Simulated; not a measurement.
# Bi2PtS6: from a guess to a relaxed structure, part 2 of 3

Aim: relax a trial structure of Bi2PtS6 and see where it ends.

DFT PBE, scalar-relativistic, plane waves, PAW.

**4. Full relaxation**

The input, input.yaml:

```yaml
crystal:
  lattice:
    - [0.0, 4.69166783, 4.69166783]
    - [4.69166783, 0.0, 4.69166783]
    - [4.69166783, 4.69166783, 0.0]
  atoms:
    - { symbol: Bi, position: [0.25, 0.25, 0.25] }
    - { symbol: Bi, position: [0.75, 0.75, 0.75] }
    - { symbol: Pt, position: [0.0, 0.0, 0.0] }
    - { symbol: S, position: [0.75, 0.25, 0.25] }
    - { symbol: S, position: [0.25, 0.75, 0.75] }
    - { symbol: S, position: [0.25, 0.75, 0.25] }
    - { symbol: S, position: [0.75, 0.25, 0.75] }
    - { symbol: S, position: [0.25, 0.25, 0.75] }
    - { symbol: S, position: [0.75, 0.75, 0.25] }
basis:
  ecutwfc: 420
kpoints:
  mp_grid: { grid: [8, 8, 8] }
hamiltonian:
  xc: pbe
scf:
  occupations: { method: gaussian, width: 0.1 }
output:
  forces: true
  stress: true
  eigenvalues: true
relax:
  adjacent_minimum: "off"
  f_tol: 0.01
  max_steps: 80
  cell: { stress_tol: 0.05 }
```

Started as:

```
> dft run input.yaml --threads 1 --pin off --max-ram 2560MiB --backend cpu --events-out ev --progress --plain --runs-dir out
```

Standard output:

```text
Warning: RAYON_NUM_THREADS=1 ignored (pool sized by the plan → 1); use --threads N
Engine: dft, x86_64-unknown-linux-gnu
Pseudopotentials: kind: paw
Pseudopotential: Bi, paw, valence charge 15, recommended cutoff 420 eV (normal), Bi.paw
Pseudopotential: Pt, paw, valence charge 18, recommended cutoff 420 eV (normal), Pt.paw
Pseudopotential: S, paw, valence charge 6, recommended cutoff 420 eV (normal), S.paw
Functional definition: PBE
  parameter kappa = 0.804
  parameter beta = 0.06672455060314922
  exchange = pbe_x(kappa = kappa, mu = beta*pi^2/3)
  correlation = pbe_c(beta = beta)
Crystal: 9 atoms, lattice volume = 206.544 Å³
Basis set: ecut = 420 eV, 4015 PW (Γ), exchange–correlation on 90×90×90 points (8 copies of the dense FFT grid, shifted against one another)
Bands: 51, of which v1, the nominal top of the filled ones, is band 42 counted from 1 (41 counted from 0)
Symmetry: 48 space group operations
Space group: Fm-3m (ITA 225), of the structure as read, at distance tolerance 5.9e-5 Å
k-points: 29 of 512
Non-local potential: Bi, projectors of the file, l = 0: 2, l = 1: 2, l = 2: 2, l = 3: 2
Non-local potential: Pt, projectors of the file, l = 0: 3, l = 1: 2, l = 2: 2, l = 3: 1
Non-local potential: S, projectors of the file, l = 0: 2, l = 1: 2, l = 2: 2
PAW form: soft (Blöchl's): semilocal exchange-correlation on the pseudo side does not see the compensation charge
PAW one-centre angular grid: Bi, 590 points (default); XC on 64 Gauss nodes
PAW one-centre angular grid: Pt, 590 points (default); XC on 64 Gauss nodes
PAW one-centre angular grid: S, 110 points (default); XC on 64 Gauss nodes
Initial density: superposition of atomic densities (neutral atoms: chi_scale 0, normalization atom), corrected by the library's trained network
Initial wavefunctions: pseudopotential atomic-orbital guess
Functional: x = pbe(κ = 0.804, μ = 0.2195149727645171), c = pbe(β = 0.06672455060314922)
SCF iter   1: F=—  HF=-42726.648238 eV  |F-HF|=—  |Δ(HF+E_count)|=         —  Δρ=4.18e-3  dr2=3.28e-2  ethr=1.77e-3  ⟨swp⟩=8.8  Hψ=5908  notcnv=0
preconditioner: auto → Kerker (q_TF=auto, 2.348 Å⁻¹)  [metal: Δε(μ)=0.045 eV  Ē_g=7.163 eV  σ=0.100 eV  W_gap=0.25  n_scr=58 (ndim 8)  ℏωp=19.3 eV  f_vac=0.001  D(μ)=7.60/eV (n_scr^D=58)]
SCF iter   2: F=—  HF=-42726.646257 eV  |F-HF|=—  |Δ(HF+E_count)|=   1.98e-3  Δρ=2.36e-3  dr2=1.27e-2  ethr=3.90e-5  ⟨swp⟩=1.6  Hψ=1760  notcnv=0
SCF iter   3: F=—  HF=-42726.644137 eV  |F-HF|=—  |Δ(HF+E_count)|=   2.12e-3  Δρ=3.21e-4  dr2=1.68e-4  ethr=1.52e-5  ⟨swp⟩=2.0  Hψ=1928  notcnv=0
SCF iter   4: F=—  HF=-42726.644136 eV  |F-HF|=—  |Δ(HF+E_count)|=   7.41e-7  Δρ=8.03e-5  dr2=3.48e-5  ethr=2.00e-7  ⟨swp⟩=2.3  Hψ=2135  notcnv=0
SCF iter   5: F=—  HF=-42726.644000 eV  |F-HF|=—  |Δ(HF+E_count)|=   1.36e-4  Δρ=1.93e-5  dr2=1.29e-6  ethr=4.14e-8  ⟨swp⟩=2.0  Hψ=2016  notcnv=0
SCF iter   6: F=—  HF=-42726.644000 eV  |F-HF|=—  |Δ(HF+E_count)|=   2.14e-8  Δρ=7.74e-6  dr2=2.51e-7  ethr=1.54e-9  ⟨swp⟩=2.0  Hψ=2144  notcnv=0
SCF iter   7: F=-42726.644000 eV  HF=-42726.644000 eV  |F-HF|=1.05e-8  |Δ(HF+E_count)|=   8.68e-9  Δρ=2.05e-6  dr2=2.63e-8  ethr=1.19e-10  ⟨swp⟩=8.2  Hψ=6358  notcnv=0
SCF 1 converged in 7 iterations: F = -42726.644000 eV  dr2 = 2.63e-8
relax step   1: F+E_penalty+E_count = -42726.64400006 eV  Δ(F+E_penalty+E_count) = +0.000e0 eV  max|allowed force component| = 2.136e-1 eV/Å  Δτ_max = 0.0000 Å  P = -4.008 GPa  Ω = 206.544 Å³  (7 SCF iters, dr2 threshold 1.00e-7 eV, accepted)
Crystal: 9 atoms, lattice volume = 181.542 Å³
Basis set: ecut = 420 eV, 3527 PW (Γ), exchange–correlation on 90×90×90 points (8 copies of the dense FFT grid, shifted against one another)
Initial density: handed on by an earlier stage of this run
Initial wavefunctions: those handed on with the density
iter 1 solved again at ethr=1.91e-4 eV; its pass at ethr=3.10e-3 eV (dr2=1.60e-1 eV) is discarded
SCF iter   1: F=—  HF=-42726.698948 eV  |F-HF|=—  |Δ(HF+E_count)|=         —  Δρ=7.63e-3  dr2=1.68e-1  ethr=1.91e-4  ⟨swp⟩=1.0  Hψ=6919  notcnv=0
preconditioner: auto → Kerker (q_TF=auto, 2.399 Å⁻¹)  [metal: Δε(μ)=0.031 eV  Ē_g=12.429 eV  σ=0.100 eV  W_gap=0.17  n_scr=50 (ndim 8)  ℏωp=24.0 eV  f_vac=0.000  D(μ)=11.02/eV (n_scr^D=112)]
SCF iter   2: F=—  HF=-42726.681252 eV  |F-HF|=—  |Δ(HF+E_count)|=   1.77e-2  Δρ=4.30e-3  dr2=5.53e-2  ethr=1.91e-4  ⟨swp⟩=1.0  Hψ=1479  notcnv=0
SCF iter   3: F=—  HF=-42726.672434 eV  |F-HF|=—  |Δ(HF+E_count)|=   8.82e-3  Δρ=7.06e-4  dr2=2.01e-3  ethr=6.58e-5  ⟨swp⟩=1.7  Hψ=1848  notcnv=0
SCF iter   4: F=—  HF=-42726.672296 eV  |F-HF|=—  |Δ(HF+E_count)|=   1.38e-4  Δρ=2.05e-4  dr2=1.25e-4  ethr=2.40e-6  ⟨swp⟩=2.3  Hψ=2374  notcnv=0
SCF iter   5: F=—  HF=-42726.672213 eV  |F-HF|=—  |Δ(HF+E_count)|=   8.30e-5  Δρ=5.77e-5  dr2=1.45e-5  ethr=1.49e-7  ⟨swp⟩=2.0  Hψ=2197  notcnv=0
SCF iter   6: F=-42726.672218 eV  HF=-42726.672218 eV  |F-HF|=1.04e-7  |Δ(HF+E_count)|=   5.13e-6  Δρ=1.64e-5  dr2=7.46e-7  ethr=1.07e-9  ⟨swp⟩=4.1  Hψ=6952  notcnv=0
SCF 2 converged in 6 iterations: F = -42726.672218 eV  dr2 = 7.46e-7
relax step   2: F+E_penalty+E_count = -42726.67221777 eV  Δ(F+E_penalty+E_count) = -2.822e-2 eV  max|allowed force component| = 2.153e-1 eV/Å  Δτ_max = 0.0759 Å  P = +3.482 GPa  Ω = 181.542 Å³  energy of the carried Pulay correction = +3.381e-3 eV  (6 SCF iters, dr2 threshold 9.00e-7 eV, accepted)
Crystal: 9 atoms, lattice volume = 194.419 Å³
Basis set: ecut = 420 eV, 3839 PW (Γ), exchange–correlation on 90×90×90 points (8 copies of the dense FFT grid, shifted against one another)
iter 1 solved again at ethr=4.95e-5 eV; its pass at ethr=3.10e-3 eV (dr2=4.16e-2 eV) is discarded
SCF iter   1: F=—  HF=-42726.815052 eV  |F-HF|=—  |Δ(HF+E_count)|=         —  Δρ=3.93e-3  dr2=4.16e-2  ethr=4.95e-5  ⟨swp⟩=1.7  Hψ=6998  notcnv=0
preconditioner: auto → Kerker (q_TF=auto, 2.372 Å⁻¹)  [metal: Δε(μ)=0.028 eV  Ē_g=12.187 eV  σ=0.100 eV  W_gap=0.16  n_scr=58 (ndim 8)  ℏωp=23.2 eV  f_vac=0.001  D(μ)=8.30/eV (n_scr^D=64)]
SCF iter   2: F=—  HF=-42726.810961 eV  |F-HF|=—  |Δ(HF+E_count)|=   4.09e-3  Δρ=2.30e-3  dr2=1.54e-2  ethr=4.95e-5  ⟨swp⟩=1.0  Hψ=1479  notcnv=0
SCF iter   3: F=—  HF=-42726.808868 eV  |F-HF|=—  |Δ(HF+E_count)|=   2.09e-3  Δρ=3.68e-4  dr2=5.41e-4  ethr=1.83e-5  ⟨swp⟩=2.3  Hψ=2255  notcnv=0
SCF iter   4: F=—  HF=-42726.808827 eV  |F-HF|=—  |Δ(HF+E_count)|=   4.07e-5  Δρ=1.42e-4  dr2=8.23e-5  ethr=6.44e-7  ⟨swp⟩=2.8  Hψ=2827  notcnv=0
SCF iter   5: F=—  HF=-42726.808861 eV  |F-HF|=—  |Δ(HF+E_count)|=   3.35e-5  Δρ=7.17e-5  dr2=2.32e-5  ethr=9.79e-8  ⟨swp⟩=2.0  Hψ=2369  notcnv=0
SCF iter   6: F=—  HF=-42726.808864 eV  |F-HF|=—  |Δ(HF+E_count)|=   3.85e-6  Δρ=2.07e-5  dr2=1.49e-6  ethr=2.77e-8  ⟨swp⟩=2.0  Hψ=1949  notcnv=0
SCF iter   7: F=-42726.808865 eV  HF=-42726.808865 eV  |F-HF|=6.68e-8  |Δ(HF+E_count)|=   6.50e-7  Δρ=6.98e-6  dr2=1.29e-7  ethr=1.07e-9  ⟨swp⟩=5.0  Hψ=5450  notcnv=0
SCF 3 converged in 7 iterations: F = -42726.808865 eV  dr2 = 1.29e-7
relax step   3: F+E_penalty+E_count = -42726.80886507 eV  Δ(F+E_penalty+E_count) = -1.366e-1 eV  max|allowed force component| = 4.292e-2 eV/Å  Δτ_max = 0.0556 Å  P = -0.380 GPa  Ω = 194.419 Å³  energy of the carried Pulay correction = +1.587e-3 eV  (7 SCF iters, dr2 threshold 9.00e-7 eV, accepted)
Crystal: 9 atoms, lattice volume = 192.951 Å³
Basis set: ecut = 420 eV, 3719 PW (Γ), exchange–correlation on 90×90×90 points (8 copies of the dense FFT grid, shifted against one another)
iter 1 solved again at ethr=4.69e-7 eV; its pass at ethr=3.10e-3 eV (dr2=3.94e-4 eV) is discarded
SCF iter   1: F=—  HF=-42726.812238 eV  |F-HF|=—  |Δ(HF+E_count)|=         —  Δρ=4.52e-4  dr2=4.02e-4  ethr=4.69e-7  ⟨swp⟩=2.7  Hψ=6627  notcnv=0
preconditioner: auto → Kerker (q_TF=auto, 2.375 Å⁻¹)  [metal: Δε(μ)=0.023 eV  Ē_g=12.216 eV  σ=0.100 eV  W_gap=0.13  n_scr=58 (ndim 8)  ℏωp=23.3 eV  f_vac=0.000  D(μ)=9.32/eV (n_scr^D=64)]
SCF iter   2: F=—  HF=-42726.812202 eV  |F-HF|=—  |Δ(HF+E_count)|=   3.56e-5  Δρ=2.65e-4  dr2=1.48e-4  ethr=4.69e-7  ⟨swp⟩=1.0  Hψ=1479  notcnv=0
SCF iter   3: F=—  HF=-42726.812086 eV  |F-HF|=—  |Δ(HF+E_count)|=   1.16e-4  Δρ=3.70e-5  dr2=5.63e-6  ethr=1.77e-7  ⟨swp⟩=1.0  Hψ=1479  notcnv=0
SCF iter   4: F=—  HF=-42726.812087 eV  |F-HF|=—  |Δ(HF+E_count)|=   7.18e-7  Δρ=1.48e-5  dr2=1.00e-6  ethr=6.70e-9  ⟨swp⟩=2.0  Hψ=1977  notcnv=0
iter 5 did not close the SCF: its close was put off for the readings that it lacked (scf_convergence_deferred on its scf_iter line)
SCF iter   5: F=-42726.812087 eV  HF=-42726.812087 eV  |F-HF|=1.30e-8  |Δ(HF+E_count)|=   3.68e-7  Δρ=4.81e-6  dr2=9.90e-8  ethr=1.19e-9  ⟨swp⟩=2.0  Hψ=2166  notcnv=0
SCF iter   6: F=-42726.812087 eV  HF=-42726.812087 eV  |F-HF|=4.37e-11  |Δ(HF+E_count)|=   4.54e-8  Δρ=1.47e-6  dr2=7.45e-9  ethr=1.18e-10  ⟨swp⟩=2.1  Hψ=4851  notcnv=0
SCF 4 converged in 6 iterations: F = -42726.812087 eV  dr2 = 7.45e-9
relax step   4: F+E_penalty+E_count = -42726.81208747 eV  Δ(F+E_penalty+E_count) = -3.222e-3 eV  max|allowed force component| = 3.220e-3 eV/Å  Δτ_max = 0.0075 Å  P = -0.085 GPa  Ω = 192.951 Å³  energy of the carried Pulay correction = +1.785e-3 eV  (6 SCF iters, dr2 threshold 3.61e-7 eV, accepted)
Crystal: 9 atoms, lattice volume = 192.695 Å³
iter 1 solved again at ethr=2.29e-8 eV; its pass at ethr=3.10e-3 eV (dr2=1.92e-5 eV) is discarded
SCF iter   1: F=—  HF=-42726.812298 eV  |F-HF|=—  |Δ(HF+E_count)|=         —  Δρ=8.24e-5  dr2=2.30e-5  ethr=2.29e-8  ⟨swp⟩=2.6  Hψ=6412  notcnv=0
preconditioner: auto → Kerker (q_TF=auto, 2.376 Å⁻¹)  [metal: Δε(μ)=0.016 eV  Ē_g=12.220 eV  σ=0.100 eV  W_gap=0.09  n_scr=58 (ndim 8)  ℏωp=23.3 eV  f_vac=0.000  D(μ)=9.29/eV (n_scr^D=64)]
SCF iter   2: F=—  HF=-42726.812328 eV  |F-HF|=—  |Δ(HF+E_count)|=   3.02e-5  Δρ=4.43e-5  dr2=6.85e-6  ethr=2.29e-8  ⟨swp⟩=1.0  Hψ=1479  notcnv=0
SCF iter   3: F=—  HF=-42726.812183 eV  |F-HF|=—  |Δ(HF+E_count)|=   1.45e-4  Δρ=8.02e-6  dr2=3.00e-7  ethr=8.15e-9  ⟨swp⟩=1.7  Hψ=1733  notcnv=0
SCF iter   4: F=—  HF=-42726.812183 eV  |F-HF|=—  |Δ(HF+E_count)|=   2.03e-8  Δρ=2.45e-6  dr2=2.79e-8  ethr=3.57e-10  ⟨swp⟩=2.5  Hψ=2176  notcnv=0
iter 5 did not close the SCF: its close was put off for the readings that it lacked (scf_convergence_deferred on its scf_iter line)
SCF iter   5: F=-42726.812183 eV  HF=-42726.812183 eV  |F-HF|=2.91e-10  |Δ(HF+E_count)|=   8.96e-9  Δρ=7.46e-7  dr2=2.83e-9  ethr=3.32e-11  ⟨swp⟩=2.0  Hψ=2252  notcnv=0
SCF iter   6: F=-42726.812183 eV  HF=-42726.812183 eV  |F-HF|=1.46e-11  |Δ(HF+E_count)|=  9.90e-10  Δρ=2.04e-7  dr2=1.39e-10  ethr=3.36e-12  ⟨swp⟩=2.0  Hψ=4245  notcnv=0
SCF 5 converged in 6 iterations: F = -42726.812183 eV  dr2 = 1.39e-10
relax step   5: F+E_penalty+E_count = -42726.81218307 eV  Δ(F+E_penalty+E_count) = -9.560e-5 eV  max|allowed force component| = 1.368e-4 eV/Å  Δτ_max = 0.0006 Å  P = +0.002 GPa  Ω = 192.695 Å³  energy of the carried Pulay correction = +1.820e-3 eV  (6 SCF iters, dr2 threshold 1.80e-8 eV, accepted)
Initial wavefunctions: pseudopotential atomic-orbital guess (no wavefunctions were taken with the density)
iter 1 solved again at ethr=1.78e-7 eV; its pass at ethr=3.10e-3 eV (dr2=1.50e-4 eV) is discarded
SCF iter   1: F=—  HF=-42726.810092 eV  |F-HF|=—  |Δ(HF+E_count)|=         —  Δρ=9.33e-5  dr2=2.84e-6  ethr=1.78e-7  ⟨swp⟩=3.9  Hψ=9639  notcnv=0
preconditioner: auto → Kerker (q_TF=auto, 2.376 Å⁻¹)  [metal: Δε(μ)=0.023 eV  Ē_g=12.220 eV  σ=0.100 eV  W_gap=0.13  n_scr=58 (ndim 8)  ℏωp=23.3 eV  f_vac=0.000  D(μ)=9.27/eV (n_scr^D=64)]
SCF iter   2: F=—  HF=-42726.810260 eV  |F-HF|=—  |Δ(HF+E_count)|=   1.68e-4  Δρ=4.75e-5  dr2=6.77e-7  ethr=3.38e-9  ⟨swp⟩=2.0  Hψ=2416  notcnv=0
SCF iter   3: F=—  HF=-42726.810261 eV  |F-HF|=—  |Δ(HF+E_count)|=   4.80e-7  Δρ=4.49e-6  dr2=8.97e-9  ethr=8.06e-10  ⟨swp⟩=2.0  Hψ=2293  notcnv=0
SCF iter   4: F=—  HF=-42726.810261 eV  |F-HF|=—  |Δ(HF+E_count)|=   7.67e-9  Δρ=5.08e-7  dr2=6.10e-10  ethr=1.07e-11  ⟨swp⟩=2.0  Hψ=2694  notcnv=0
iter 5 did not close the SCF: its close was put off for the readings that it lacked (scf_convergence_deferred on its scf_iter line)
SCF iter   5: F=-42726.810261 eV  HF=-42726.810261 eV  |F-HF|=2.91e-11  |Δ(HF+E_count)|=  1.02e-10  Δρ=1.12e-7  dr2=4.87e-11  ethr=1.00e-12  ⟨swp⟩=2.0  Hψ=2679  notcnv=0
SCF iter   6: F=-42726.810261 eV  HF=-42726.810261 eV  |F-HF|=2.18e-11  |Δ(HF+E_count)|=  2.18e-11  Δρ=2.79e-8  dr2=4.64e-12  ethr=1.00e-12  ⟨swp⟩=3.0  Hψ=4931  notcnv=0
SCF 6 converged in 6 iterations: F = -42726.810261 eV  dr2 = 4.64e-12
relax step   6: F+E_penalty+E_count = -42726.81026093 eV  Δ(F+E_penalty+E_count) = +1.922e-3 eV  max|allowed force component| = 3.282e-4 eV/Å  Δτ_max = 0.0000 Å  P = +0.004 GPa  Ω = 192.695 Å³  stress off target by 4.35e-3 GPa  SCF on the basis re-selected at this cell (its energy is not comparable with the rows above)  (6 SCF iters)
basis re-selected at this cell: Δ(F+E_penalty+E_count) = +1.922e-3 eV, ΔP = +0.002 GPa vs the last step (what re-selecting the basis moved, of the pressure what is left beyond the Pulay correction that the steps carried, after the strain that the cell walked since its last selection, with what the two solves' SCF thresholds leave and, on support functions, any second-order correction that the steps lacked; it is no measure of the basis error at this ecutwfc). This SCF's stress stands 4.35e-3 GPa from its target on what of the cell is left free (relax.cell.stress_tol is 5.00e-2 GPa) and its largest allowed force component is 3.28e-4 eV/Å (relax.f_tol is 1.00e-2 eV/Å): within both
SCF converged after 6 iterations
Free energy (F): -42726.810261 eV
Harris-Foulkes:  -42726.810261 eV  (|F-HF|=2.18e-11)
Internal energy: -42726.763896 eV  (E = F + TS)
E sigma→0 (E₀):  -42726.787079 eV
Entropy (-TS):   -0.046365 eV (-5.152 meV/atom)
Fermi energy:    9.012532 eV
--- Per-component energies (eV) ---
  E_band       = -522.579988
  E_kinetic    = 1869.006591
  E_local      = -6583.509474  (includes V_loc(G=0)·N_el)
  E_nonlocal   = 1494.960911
  E_hartree    = 2348.725590
  E_xc         = -1142.844718
  E_vxc        = -1110.151133  (∫ρ·V_xc dr)
  E_paw        = -34380.740604  (= ΣΔE_a)
  E_vpaw       = -890.337359  (= ΣTr[D̂ρ^β])
  E_aug_tail   = -0.000673  (compensation charges beyond the density's cutoff)
  E_ewald      = -6332.361520
  E_smearing   = -0.046365  (= −TS)
  E_closure    = 0.000000  (closes the sum)
  Σ components = -42726.810261   (vs F -42726.810261, Δ=0.00e0)
--- Forces (eV/Å), atoms counted from 1 ---
  atom   1  Bi    -0.00000000     0.00000000     0.00000000
  atom   2  Bi    -0.00000000    -0.00000000     0.00000000
  atom   3  Pt     0.00000000    -0.00000000     0.00000000
  atom   4  S      0.00032822    -0.00000000     0.00000000
  atom   5  S     -0.00032822    -0.00000000    -0.00000000
  atom   6  S      0.00000000     0.00032822     0.00000000
  atom   7  S     -0.00000000    -0.00032822    -0.00000000
  atom   8  S     -0.00000000     0.00000000     0.00032822
  atom   9  S      0.00000000    -0.00000000    -0.00032822
  max |Σ_I F_I| component: 2.17e-17 eV/Å
--- Stress (GPa, compression-positive) ---
        0.004354       0.000000       0.000000
        0.000000       0.004354       0.000000
        0.000000       0.000000       0.004354
  P = ⅓ Tr σ = 0.0044 GPa (0.044 kbar)
--- Band table (eV; the first three rows and the last of 29) ---
  k-point 0: bands = ["-89.9784", "-44.1988", "-44.1988", "-44.1988", "-14.2805", "-14.2805", "-14.2764", "-14.2764", "-14.2764", "-14.2702", "-14.2702", "-14.2702", "-14.2687", "-14.2687", "-5.2207", "-2.7824", "-2.7824", "-2.7824", "-2.6217", "-2.6217", "-1.3154", "-0.5207", "2.8756", "3.1530", "3.1530", "3.1530", "4.4988", "4.4988", "4.4988", "4.5565", "4.5565", "6.5818", "6.5818", "6.5818", "7.9651", "7.9651", "7.9651", "8.6064", "8.6064", "8.6064", "9.5947", "9.5947", "9.5947", "12.5813", "12.5813", "12.5813", "12.7754", "12.7754", "13.0261", "13.0261", "13.0261"]
  k-point 1: bands = ["-89.9784", "-44.1988", "-44.1988", "-44.1988", "-14.2801", "-14.2801", "-14.2761", "-14.2761", "-14.2761", "-14.2704", "-14.2704", "-14.2704", "-14.2692", "-14.2692", "-5.1565", "-2.9023", "-2.8137", "-2.8137", "-2.5997", "-2.5997", "-1.3584", "-0.5929", "3.0031", "3.2247", "3.2247", "3.3704", "4.1988", "4.1988", "4.6328", "4.9370", "4.9370", "6.5090", "6.5090", "6.6023", "7.9551", "7.9551", "8.0133", "8.4276", "8.6002", "8.6002", "9.4567", "9.4567", "9.5120", "12.0122", "12.3700", "12.3700", "12.5329", "12.7168", "12.7168", "12.9096", "12.9096"]
  k-point 2: bands = ["-89.9784", "-44.1988", "-44.1988", "-44.1988", "-14.2788", "-14.2788", "-14.2754", "-14.2753", "-14.2753", "-14.2709", "-14.2709", "-14.2709", "-14.2704", "-14.2704", "-4.9685", "-3.2348", "-2.8705", "-2.8705", "-2.5655", "-2.5655", "-1.4044", "-0.7771", "3.3265", "3.4019", "3.4019", "3.9055", "4.0080", "4.0080", "4.9386", "5.2888", "5.2888", "6.4077", "6.4077", "6.6363", "7.8719", "7.8719", "8.1545", "8.1789", "8.6400", "8.6400", "9.1009", "9.1009", "9.2904", "10.8265", "11.4734", "12.0101", "12.0101", "12.5210", "12.5210", "12.7072", "12.7072"]
  k-point 28: bands = ["-89.9784", "-44.1988", "-44.1988", "-44.1988", "-14.2774", "-14.2774", "-14.2748", "-14.2746", "-14.2726", "-14.2726", "-14.2715", "-14.2715", "-14.2713", "-14.2712", "-4.0859", "-3.6510", "-3.3593", "-3.3593", "-2.7879", "-2.5445", "-1.1532", "-1.1532", "3.3885", "3.8276", "4.2584", "4.2899", "4.2899", "4.9069", "5.8036", "5.9497", "5.9497", "6.5077", "6.5077", "6.6484", "6.7969", "7.5966", "7.5966", "7.6684", "8.4277", "8.6005", "8.6005", "8.9863", "8.9863", "10.1219", "10.4220", "10.4255", "10.4371", "11.5212", "11.5212", "11.5446", "12.2330"]
--- Relaxed structure (5 steps of the walk, 5 accepted, 1 SCFs on fresh bases) ---
  F+E_penalty+E_count = -42726.81026093 eV   max|allowed force component| = 3.282e-4 eV/Å   (the final SCF, on the basis selected at the relaxed cell)
  cell:  # Å, volume = 192.6954 Å³
    - [-2.4457785757898828e-33, 4.584378165071845, 4.584378165071845]
    - [4.584378165071845, -4.171835851933264e-33, 4.584378165071845]
    - [4.584378165071845, 4.584378165071845, -2.8151930481748136e-33]
  atoms:
    - { symbol: Bi, position: [0.25, 0.25, 0.25] }
    - { symbol: Bi, position: [0.75, 0.75, 0.75] }
    - { symbol: Pt, position: [9.307831618069822e-19, -2.991344506221062e-19, -2.965667729343627e-19] }
    - { symbol: S, position: [0.746965486920934, 0.253034513079066, 0.253034513079066] }
    - { symbol: S, position: [0.25303451307906577, 0.7469654869209342, 0.7469654869209341] }
    - { symbol: S, position: [0.253034513079066, 0.746965486920934, 0.253034513079066] }
    - { symbol: S, position: [0.746965486920934, 0.253034513079066, 0.7469654869209341] }
    - { symbol: S, position: [0.253034513079066, 0.253034513079066, 0.746965486920934] }
    - { symbol: S, position: [0.746965486920934, 0.746965486920934, 0.253034513079066] }
```

Wall time 2.3 min (1 thread of Intel Xeon at 2.70GHz, shared host); peak memory 0.63 GiB.

Step by step:

```csv
step,energy from step 1 (eV/cell),largest force component (eV/Å),pressure (GPa),volume (Å³)
1,0.0000,0.2136,-4.01,206.54
2,-0.0282,0.2153,3.48,181.54
3,-0.1649,0.0429,-0.38,194.42
4,-0.1681,0.0032,-0.08,192.95
5,-0.1682,0.0001,0.00,192.70
6,-0.1663,0.0003,0.00,192.70
```

Step 1 is the start. Step 6 repeats the geometry before it on a plane-wave basis chosen anew for that cell, so its energy need not be comparable with the rows above.

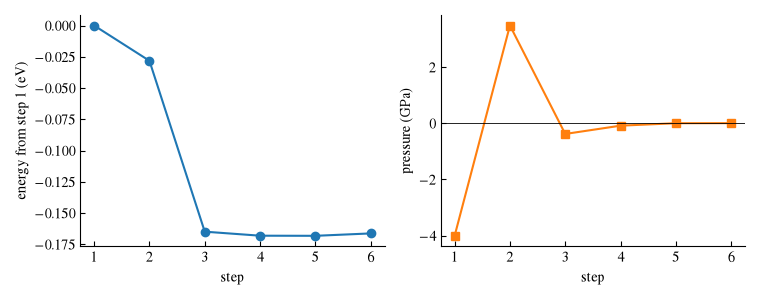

Energy and pressure along the relaxation.

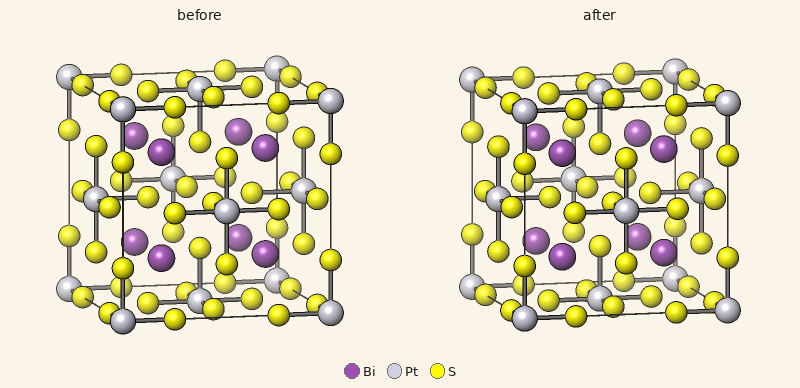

The structure before (left) and after (right) the relaxation, drawn at the same scale.

Lengths and angles in the start's conventional setting:

|  | before | after | change |
| --- | --- | --- | --- |
| a (Å) | 9.383 | 9.169 | -2.3 % |
| b (Å) | 9.383 | 9.169 | -2.3 % |
| c (Å) | 9.383 | 9.169 | -2.3 % |
| volume (Å³/atom) | 22.95 | 21.41 | -6.7 % |
| shortest distance (Å) | 2.346 | 2.320 | -1.1 % |
| space group (0.01 Å) | Fm-3m | Fm-3m | same |

Forces and stress were held to the start's 48 operations: a distortion of lower symmetry was not tested.

[end of part 2 of 3]
